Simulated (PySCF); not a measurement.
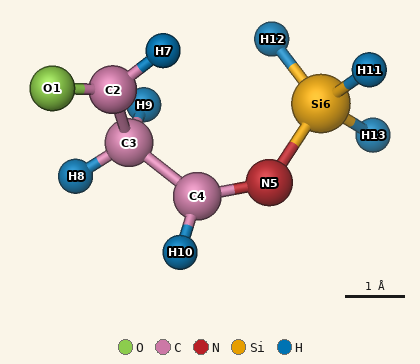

The input geometry (ball-and-stick view, seen at a tilt; atoms are numbered from 1 in the order of the input). Bond lengths as drawn: C–C 1.51 Å, C–H 1.10 to 1.12 Å, C–N 1.26 Å, C–O 1.20 Å, H–Si 1.49 to 1.50 Å and N–Si 1.75 Å.

NMR shielding calculation of C₃H₇NOSi

The run: NMR shielding calculation of C₃H₇NOSi. Method and program: GIAO OPBE/pcSseg-1 NMR shielding, non-relativistic, gas phase (PySCF 2.14.0).

The geometry comes from this level: PBE0-D3(BJ)/def2-SVP. Figures and captions count atoms from 1; the log counts them from 0 in places.

## The input
```
{"job": {"kind": "nmr", "xc": "OPBE", "basis": "pcSseg-1", "pop": false}, "charge": 0, "multiplicity": 1}
O     -2.596548     0.430244     1.441683
C     -1.439609     0.350007     1.141803
C     -0.915272     0.369904    -0.279354
C     -0.194934    -0.925028    -0.583563
N      1.019313    -1.196948    -0.375574
Si     2.362759    -0.277102     0.256145
H     -0.640451     0.241265     1.921917
H     -1.765594     0.523980    -0.958074
H     -0.212364     1.216138    -0.360026
H     -0.851442    -1.719957    -0.990766
H      2.785178    -0.938142     1.523881
H      2.082461     1.170764     0.549480
H      3.463394    -0.352818    -0.745053
```

The first line tells a small driver script what to run in PySCF; the rest is the geometry in Å.

Run on 1 CPU thread, shared host.

Launch command:
```bash
OMP_NUM_THREADS=1 python <driver script> task.json out
```

## The program's output
```
coarse grid: 11376 points
cycle   1  E = -537.5873903401  dE =  5.575e-01  |g| = 8.437e-01  |ddm| = 3.239e+00
cycle   2  E = -536.4696335317  dE =  1.118e+00  |g| = 2.359e+00  |ddm| = 3.157e+00
cycle   3  E = -537.7135528524  dE = -1.244e+00  |g| = 2.959e-01  |ddm| = 2.691e+00
cycle   4  E = -537.7278409315  dE = -1.429e-02  |g| = 1.953e-01  |ddm| = 4.783e-01
cycle   5  E = -537.7344029829  dE = -6.562e-03  |g| = 9.649e-02  |ddm| = 2.054e-01
cycle   6  E = -537.7365006079  dE = -2.098e-03  |g| = 2.013e-02  |ddm| = 8.320e-02
cycle   7  E = -537.7366008159  dE = -1.002e-04  |g| = 5.789e-03  |ddm| = 2.091e-02
cycle   8  E = -537.7366098274  dE = -9.011e-06  |g| = 1.328e-03  |ddm| = 6.872e-03
final grid: 105360 points
cycle   9  E = -537.7723579109  dE = -1.073e-05  |g| = 3.121e-02  |ddm| = 5.107e-02
cycle  10  E = -537.7709119858  dE =  1.446e-03  |g| = 9.064e-02  |ddm| = 8.053e-02
cycle  11  E = -537.7725385722  dE = -1.627e-03  |g| = 3.201e-03  |ddm| = 6.262e-02
cycle  12  E = -537.7725400018  dE = -1.430e-06  |g| = 1.607e-03  |ddm| = 3.341e-03
cycle  13  E = -537.7725405322  dE = -5.304e-07  |g| = 5.839e-04  |ddm| = 1.677e-03
cycle  14  E = -537.7725406134  dE = -8.126e-08  |g| = 8.891e-05  |ddm| = 5.278e-04
cycle  15  E = -537.7725406151  dE = -1.636e-09  |g| = 3.254e-05  |ddm| = 9.363e-05
cycle  16  E = -537.7725406153  dE = -2.609e-10  |g| = 8.383e-06  |ddm| = 3.771e-05
```

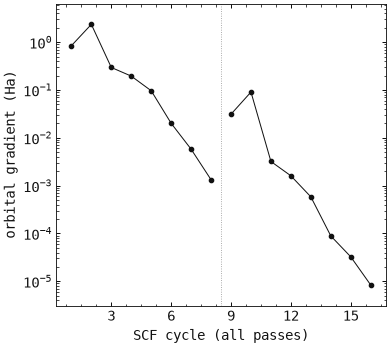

Convergence of the self-consistent field: orbital gradient against the SCF cycle. The dotted line marks the change from a coarse to the final integration grid. The first 8 cycles use a coarse grid, the final grid takes over at cycle 9, and the field converges after 16 cycles in all.

```
converged SCF energy = -537.7725406153

GIAO shielding tensors (ppm)
atom      isotropic    diamagn.    paramagn.     s11        s22        s33       span
  0 O     -344.444     394.334    -738.778   -930.420   -411.597    308.685   1239.105
  1 C        1.828     250.838    -249.010    -81.553     -1.726     88.763    170.316
  2 C      126.426     255.040    -128.615     82.674    138.431    158.173     75.499
  3 C       20.383     252.105    -231.723    -68.516     12.957    116.707    185.222
  4 N     -107.831     327.737    -435.568   -468.487   -119.066    264.061    732.548
  5 Si     426.353     881.091    -454.739    397.633    407.425    474.001     76.368
  6 H       21.804      29.384      -7.580     19.561     21.792     24.060      4.499
  7 H       27.770      31.167      -3.397     26.755     27.126     29.428      2.674
  8 H       27.301      32.082      -4.781     24.519     27.705     29.679      5.160
  9 H       22.611      28.986      -6.375     19.573     23.191     25.070      5.496
 10 H       26.093      28.592      -2.500     23.961     24.561     29.757      5.796
 11 H       25.786      29.838      -4.052     22.710     25.118     29.530      6.819
 12 H       26.136      28.217      -2.081     23.682     24.706     30.019      6.336
```

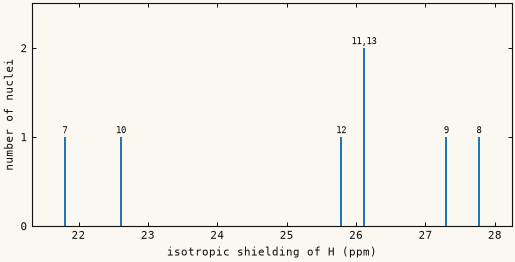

Isotropic shieldings of the hydrogen nuclei in this fixed geometry, labelled by atom number; shielding grows to the right, so chemical shift grows to the left. The least shielded is H7 (21.8 ppm), the most shielded H8 (27.8 ppm).

## Summary

```csv
quantity,value
outcome,converged
total energy,−537.772541 hartree
HOMO,−5.81 eV
LUMO,−2.62 eV
dipole moment,1.51 D
"isotropic shielding, O",−344.4 ppm
"isotropic shielding, C",1.8 to 126.4 ppm
"isotropic shielding, N",−107.8 ppm
"isotropic shielding, Si",426.4 ppm
"isotropic shielding, H",21.8 to 27.8 ppm
wall time,13 s
peak memory,0.77 GiB
```

Hardware used: one thread of Intel Xeon 6975P-C. The machine was shared with other jobs.
